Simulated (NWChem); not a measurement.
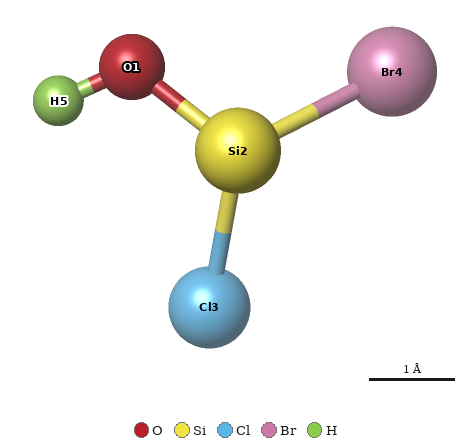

**Figure 1.** The structure as given in the input (ball-and-stick view, seen on its broad side; atoms are numbered from 1 in the order of the input).

**Run report: SiHBrClO, energy and gradient calculation (part 1 of 3)**

The run: energy and gradient calculation of SiHBrClO, multiplicity 2, SMILES O[Si](Cl)Br. Method and program: HF/def2-SVP, UHF (NWChem 7.3.0).

The geometry comes from this level: PBE0-D4/def2-TZVP.

### The input
```
start a
memory stack 880 mb heap 220 mb global 1100 mb
charge 0

geometry units angstroms noautosym nocenter noautoz
 O      0.582400     0.855200    -0.667700
 Si    -0.211800     0.137700     0.566000
 Cl    -1.682500    -1.093300    -0.190400
 Br     1.283500    -1.027400     1.711800
 H      0.078300     1.054200    -1.461100
end

basis spherical bse
 * library def2-SVP
end

scf
 nopen 1
 uhf
 thresh 1e-08
 maxiter 80
end

task scf gradient
```

Run on 1 thread of Intel Xeon (Granite Rapids), 16 GiB of memory available, shared host.

Launched with:
```bash
nwchem a.nw > a.out
```

### The program's output
```
Northwest Computational Chemistry Package (NWChem) 7.3.0
             --------------------------------------------------------

           Job information
           ---------------

    nwchem branch   = 7.3.0
    use scalapack   = T
    input           = a.nw
    prefix          = a.
    data base       = ./a.db
    status          = startup
    nproc           =        1

           Memory information
           ------------------

    heap     =     28835840 doubles =      220.0 Mbytes
    stack    =    115343357 doubles =      880.0 Mbytes
    global   =    144179200 doubles =     1100.0 Mbytes (distinct from heap & stack)
    total    =    288358397 doubles =     2200.0 Mbytes
    verify   = yes
    hardfail = no

           Directory information
           ---------------------

  0 permanent = .
  0 scratch   = .

                                NWChem Input Module
                                -------------------

 Scaling coordinates for geometry "geometry" by  1.889725989
 (inverse scale =  0.529177249)

                             Geometry "geometry" -> ""
                             -------------------------

 Output coordinates in angstroms (scale by  1.889725989 to convert to a.u.)

  No.       Tag          Charge          X              Y              Z
 ---- ---------------- ---------- -------------- -------------- --------------
    1 O                    8.0000     0.58240000     0.85520000    -0.66770000
    2 Si                  14.0000    -0.21180000     0.13770000     0.56600000
    3 Cl                  17.0000    -1.68250000    -1.09330000    -0.19040000
    4 Br                  35.0000     1.28350000    -1.02740000     1.71180000
    5 H                    1.0000     0.07830000     1.05420000    -1.46110000

      Atomic Mass
      -----------

      O                 15.994910
      Si                27.976930
      Cl                34.968850
      Br                79.916500
      H                  1.007825

 Effective nuclear repulsion energy (a.u.)     390.4550674349

            Nuclear Dipole moment (a.u.)
            ----------------------------
        X                 Y               Z
 ---------------- ---------------- ----------------
    34.1894895032   -84.5113807983   109.2214378250

            XYZ format geometry
            -------------------
     5
 geometry
 O                     0.58240000     0.85520000    -0.66770000
 Si                   -0.21180000     0.13770000     0.56600000
 Cl                   -1.68250000    -1.09330000    -0.19040000
 Br                    1.28350000    -1.02740000     1.71180000
 H                     0.07830000     1.05420000    -1.46110000

 ==============================================================================
                                internuclear distances
 ------------------------------------------------------------------------------
       center one      |      center two      | atomic units |  angstroms
 ------------------------------------------------------------------------------
    2 Si               |   1 O                |     3.08644  |     1.63327
    3 Cl               |   2 Si               |     3.89598  |     2.06166
    4 Br               |   2 Si               |     4.18575  |     2.21500
    5 H                |   1 O                |     1.81571  |     0.96083
 ------------------------------------------------------------------------------
                         number of included internuclear distances:          4
 ==============================================================================

 ==============================================================================
                                 internuclear angles
 ------------------------------------------------------------------------------
        center 1       |       center 2       |       center 3       |  degrees
 ------------------------------------------------------------------------------
    2 Si               |   1 O                |   5 H                |   117.36
    1 O                |   2 Si               |   3 Cl               |   109.39
    1 O                |   2 Si               |   4 Br               |   107.07
    3 Cl               |   2 Si               |   4 Br               |   110.93
 ------------------------------------------------------------------------------
                            number of included internuclear angles:          4
 ==============================================================================

 Summary of "ao basis" -> "" (spherical)
 ------------------------------------------------------------------------------
       Tag                 Description            Shells   Functions and Types
 ---------------- ------------------------------  ------  ---------------------
 *                          def2-SVP                  on all atoms

                      Basis "ao basis" -> "ao basis" (spherical)
                      -----
  [basis functions not shown]

 Summary of "ao basis" -> "ao basis" (spherical)
 ------------------------------------------------------------------------------
       Tag                 Description            Shells   Functions and Types
 ---------------- ------------------------------  ------  ---------------------
 O                          def2-SVP                 6       14   3s2p1d
 Si                         def2-SVP                 8       18   4s3p1d
 Cl                         def2-SVP                 8       18   4s3p1d
 Br                         def2-SVP                12       32   5s4p3d
 H                          def2-SVP                 3        5   2s1p

                                 NWChem SCF Module
                                 -----------------

  ao basis        = "ao basis"
  functions       =    87
  atoms           =     5
  alpha electrons =    38
  beta  electrons =    37
  charge          =   0.00
  wavefunction    = UHF
  input vectors   = atomic
  output vectors  = ./a.movecs
  use symmetry    = F
  symmetry adapt  = F

 Summary of "ao basis" -> "ao basis" (spherical)
 ------------------------------------------------------------------------------
       Tag                 Description            Shells   Functions and Types
 ---------------- ------------------------------  ------  ---------------------
 O                          def2-SVP                 6       14   3s2p1d
 Si                         def2-SVP                 8       18   4s3p1d
 Cl                         def2-SVP                 8       18   4s3p1d
 Br                         def2-SVP                12       32   5s4p3d
 H                          def2-SVP                 3        5   2s1p

 Forming initial guess at       0.0s

      Superposition of Atomic Density Guess
      -------------------------------------

 Sum of atomic energies:       -3395.33830493

      Non-variational initial energy
      ------------------------------

 Total energy =   -3396.254924
 1-e energy   =   -5499.944456
 2-e energy   =    1713.234464
 HOMO         =      -0.146779
 LUMO         =       0.092843

 Starting SCF solution at       0.3s

 ----------------------------------------------
         Quadratically convergent UHF

 Convergence threshold     :          1.000E-08
 Maximum no. of iterations :           80
 Integral*density screening:          1.000E-10
 ----------------------------------------------

              iter       energy          gnorm     gmax       time
             ----- ------------------- --------- --------- --------
                 1    -3395.7089313567  7.23D-01  1.05D-01      0.9
                 2    -3395.7763664571  1.94D-01  3.67D-02      2.0
                 3    -3395.7874199022  1.06D-02  1.50D-03      3.9
                 4    -3395.7874555826  1.07D-04  1.81D-05      6.8
                 5    -3395.7874555875  7.91D-09  1.09D-09     12.2

       Final UHF  results
       ------------------

         Total SCF energy =  -3395.787455587476
      One electron energy =  -5501.289390058926
      Two electron energy =   1715.046867036505
 Nuclear repulsion energy =    390.455067434946

                       Sz =      0.5000
                 Sz(Sz+1) =      0.7500
                      S^2 =      0.7552

        Time for solution =     11.9s

          Final alpha eigenvalues
          -----------------------

              1
    1 -489.9769
    2 -104.8034
    3  -68.8724
    4  -65.1458
    5  -58.5179
    6  -58.5164
    7  -58.5163
    8  -20.5904
    9  -10.5680
   10   -9.8380
   11   -8.0439
   12   -8.0398
   13   -8.0394
   14   -7.4540
   15   -7.4465
   16   -7.4461
   17   -6.2358
   18   -4.3483
   19   -4.3426
   20   -4.3421
   21   -3.1948
   22   -3.1921
   23   -3.1918
   24   -3.1851
   25   -3.1851
   26   -1.3671
   27   -1.1161
   28   -1.0276
   29   -0.7772
   30   -0.6594
   31   -0.5931
   32   -0.5840
   33   -0.5297
   34   -0.4998
   35   -0.4839
   36   -0.4409
   37   -0.4310
   38   -0.3540
   39    0.1406
   40    0.1569
   41    0.1768
   42    0.2279
   43    0.2755
   44    0.4496
   45    0.5036
   46    0.5227
   47    0.5250
   48    0.5626

          Final beta eigenvalues
          ----------------------

              1
    1 -489.9762
    2 -104.8020
    3  -68.8659
    4  -65.1454
    5  -58.5167
    6  -58.5161
    7  -58.5159
    8  -20.5858
    9  -10.5665
   10   -9.8367
   11   -8.0401
   12   -8.0387
   13   -8.0374
   14   -7.4508
   15   -7.4457
   16   -7.4453
   17   -6.2250
   18   -4.3386
   19   -4.3383
   20   -4.3297
   21   -3.1936
   22   -3.1910
   23   -3.1908
   24   -3.1847
   25   -3.1847
   26   -1.3547
   27   -1.1044
   28   -1.0152
   29   -0.7625
   30   -0.6387
   31   -0.5718
   32   -0.5566
   33   -0.5099
   34   -0.4841
   35   -0.4792
   36   -0.4315
   37   -0.4285
   38    0.0321
   39    0.1633
   40    0.1806
   41    0.2069
   42    0.2428
   43    0.2918
   44    0.4569
   45    0.5306
   46    0.5403
   47    0.5720
   48    0.5769

                    UHF Final Alpha Molecular Orbital Analysis
                    ------------------------------------------

 Vector   26  Occ=1.000000D+00  E=-1.367137D+00
              MO Center=  4.3D-01,  8.2D-01, -6.8D-01, r^2= 5.6D-01
   Bfn.  Coefficient  Atom+Function         Bfn.  Coefficient  Atom+Function
  ----- ------------  ---------------      ----- ------------  ---------------
     2      0.556491  1 O  s                  3      0.339479  1 O  s
     1      0.281590  1 O  s                 83      0.182756  5 H  s

 Vector   27  Occ=1.000000D+00  E=-1.116085D+00
              MO Center= -1.5D+00, -9.5D-01, -9.0D-02, r^2= 1.1D+00
   Bfn.  Coefficient  Atom+Function         Bfn.  Coefficient  Atom+Function
  ----- ------------  ---------------      ----- ------------  ---------------
    35      0.675693  3 Cl s                 34     -0.507208  3 Cl s
    36      0.399069  3 Cl s

 Vector   28  Occ=1.000000D+00  E=-1.027576D+00
              MO Center=  1.1D+00, -9.0D-01,  1.5D+00, r^2= 1.4D+00
   Bfn.  Coefficient  Atom+Function         Bfn.  Coefficient  Atom+Function
  ----- ------------  ---------------      ----- ------------  ---------------
    54      0.775969  4 Br s                 53     -0.586807  4 Br s
    55      0.331886  4 Br s

 Vector   29  Occ=1.000000D+00  E=-7.771878D-01
              MO Center=  3.6D-01,  6.1D-01, -4.2D-01, r^2= 1.9D+00
   Bfn.  Coefficient  Atom+Function         Bfn.  Coefficient  Atom+Function
  ----- ------------  ---------------      ----- ------------  ---------------
     6      0.429609  1 O  pz                17      0.392658  2 Si s
    83     -0.310633  5 H  s                 16      0.232812  2 Si s
     9      0.212000  1 O  pz                54     -0.174149  4 Br s
     5     -0.155373  1 O  py

 Vector   30  Occ=1.000000D+00  E=-6.593760D-01
              MO Center= -3.6D-01, -3.0D-02, -1.3D-01, r^2= 3.4D+00
   Bfn.  Coefficient  Atom+Function         Bfn.  Coefficient  Atom+Function
  ----- ------------  ---------------      ----- ------------  ---------------
    17      0.387864  2 Si s                  4     -0.308132  1 O  px
    16      0.220356  2 Si s                  7     -0.207006  1 O  px
    43      0.183524  3 Cl px                35     -0.175839  3 Cl s
    83      0.173797  5 H  s                  3     -0.171150  1 O  s
    44      0.169190  3 Cl py                 2     -0.152928  1 O  s

 Vector   31  Occ=1.000000D+00  E=-5.930662D-01
              MO Center=  3.7D-01,  3.5D-01, -2.7D-01, r^2= 2.6D+00
   Bfn.  Coefficient  Atom+Function         Bfn.  Coefficient  Atom+Function
  ----- ------------  ---------------      ----- ------------  ---------------
     4      0.377799  1 O  px                 7      0.270056  1 O  px
     5     -0.266073  1 O  py                 6     -0.226620  1 O  pz
     8     -0.206050  1 O  py                23     -0.164431  2 Si py
     9     -0.159275  1 O  pz

 Vector   32  Occ=1.000000D+00  E=-5.840443D-01
              MO Center=  2.7D-01,  4.2D-01, -1.3D-01, r^2= 2.7D+00
   Bfn.  Coefficient  Atom+Function         Bfn.  Coefficient  Atom+Function
  ----- ------------  ---------------      ----- ------------  ---------------
     5      0.444309  1 O  py                 8      0.326071  1 O  py
     4      0.204844  1 O  px                24      0.197175  2 Si pz
    45      0.175933  3 Cl pz

 Vector   33  Occ=1.000000D+00  E=-5.297204D-01
              MO Center= -9.2D-02, -8.0D-01,  6.4D-01, r^2= 4.4D+00
   Bfn.  Coefficient  Atom+Function         Bfn.  Coefficient  Atom+Function
  ----- ------------  ---------------      ----- ------------  ---------------
    44      0.339822  3 Cl py                41      0.260321  3 Cl py
    62      0.219859  4 Br px                65      0.213049  4 Br px
    63     -0.201711  4 Br py                66     -0.195677  4 Br py
     4      0.164922  1 O  px                22     -0.165438  2 Si px
    38      0.150631  3 Cl py

 Vector   34  Occ=1.000000D+00  E=-4.997625D-01
              MO Center= -1.1D+00, -7.8D-01,  4.9D-02, r^2= 3.0D+00
   Bfn.  Coefficient  Atom+Function         Bfn.  Coefficient  Atom+Function
  ----- ------------  ---------------      ----- ------------  ---------------
    43      0.448846  3 Cl px                40      0.325721  3 Cl px
    44     -0.315783  3 Cl py                41     -0.226892  3 Cl py
    37      0.189025  3 Cl px                66     -0.171179  4 Br py
     5      0.169364  1 O  py                63     -0.150383  4 Br py

 Vector   35  Occ=1.000000D+00  E=-4.839039D-01
              MO Center= -1.3D+00, -9.0D-01, -6.8D-02, r^2= 2.5D+00
   Bfn.  Coefficient  Atom+Function         Bfn.  Coefficient  Atom+Function
  ----- ------------  ---------------      ----- ------------  ---------------
    45      0.535342  3 Cl pz                42      0.382557  3 Cl pz
    39      0.221500  3 Cl pz                44     -0.218370  3 Cl py
    43     -0.175631  3 Cl px                41     -0.154252  3 Cl py

 Vector   36  Occ=1.000000D+00  E=-4.409103D-01
              MO Center=  9.5D-01, -9.1D-01,  1.5D+00, r^2= 2.6D+00
   Bfn.  Coefficient  Atom+Function         Bfn.  Coefficient  Atom+Function
  ----- ------------  ---------------      ----- ------------  ---------------
    67      0.538980  4 Br pz                64      0.467747  4 Br pz
    61     -0.309798  4 Br pz

 Vector   37  Occ=1.000000D+00  E=-4.310487D-01
              MO Center=  9.3D-01, -9.8D-01,  1.5D+00, r^2= 2.7D+00
   Bfn.  Coefficient  Atom+Function         Bfn.  Coefficient  Atom+Function
  ----- ------------  ---------------      ----- ------------  ---------------
    65      0.420491  4 Br px                66      0.390604  4 Br py
    62      0.362936  4 Br px                63      0.340889  4 Br py
    59     -0.240206  4 Br px                60     -0.225236  4 Br py

 Vector   38  Occ=1.000000D+00  E=-3.539966D-01
              MO Center= -2.2D-01,  5.1D-02,  9.3D-01, r^2= 3.6D+00
   Bfn.  Coefficient  Atom+Function         Bfn.  Coefficient  Atom+Function
  ----- ------------  ---------------      ----- ------------  ---------------
    18      0.458069  2 Si s                 17      0.347688  2 Si s
    66     -0.294996  4 Br py                44     -0.261861  3 Cl py
    65      0.251256  4 Br px                23      0.224295  2 Si py
    63     -0.211131  4 Br py                27      0.209635  2 Si pz
    16      0.198131  2 Si s                 24      0.196597  2 Si pz
```

Time and hardware: the NWChem run behind this (5 atoms in its input) took 18 s of wall time on one thread of Intel Xeon 6975P-C (Granite Rapids). The machine was shared, so the time is rough.
